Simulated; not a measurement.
# A field across six layers of 1T-PbCl₂

Six layers of 1T-PbCl₂ in a weak electric field along the normal (PBE-D3(BJ) in the unnamed code), with the atoms held in place. The curve is the change of the local field over that of the applied one, averaged over planes and then over 2.8 Å along z; ticks mark the 18 atomic layers.

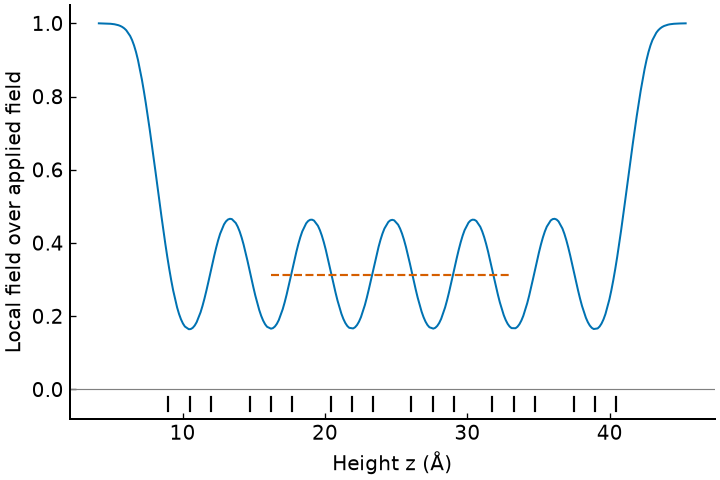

At the edges of the plot the field comes close to the applied one. In the middle it averages 0.31 of the applied field (dashed), whose inverse, about 3.2, is a rough figure for the permittivity of the interior across the layers, from the electrons alone since the atoms are held. It isn't uniform: in the inner half of that range it swings between 0.17 and 0.46, weakest within the layers, where the electrons are, and strongest in the gaps between them. The sheet is a model: the run doesn't tell whether it can be made.

Values given without a source come from calculations.

Wall times in the study that this comes from, which may hold more runs than are used here (unnamed code, PBE-D3(BJ), PbCl2, 18 atoms, k-mesh 18×18×1, cutoff 420 eV), all on 4 threads of Arm Neoverse V1, shared host:

| run | runs | wall time |
| --- | --- | --- |
| SCF, bands and DOS | 1 | 4.2 min |
| SCF and bands | 4 | 4.6 to 5.1 min each |
